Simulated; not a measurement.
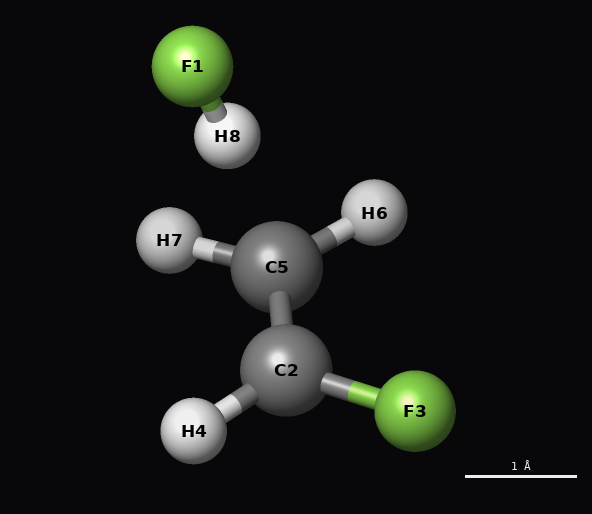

Atoms carry their numbers in the input. The geometry was computed by an optimisation with PBE0-D4/def2-TZVP.

Describe the coordination of atom 2.

Answer. C2 has 3 neighbours (F3 at 1.33, H4 at 1.09, C5 at 1.32 Å); the arrangement is trigonal planar.

What is the geometry at C5?

Answer. C5 has 3 neighbours (C2 at 1.32, H6 at 1.08, H7 at 1.08 Å); the arrangement is trigonal planar.

Time and hardware: the PBE0-D4/def2-TZVP run behind this (8 atoms in its input) took 64 s of wall time on 2 threads of Arm Neoverse N1. The host was shared, and the program was a development build.
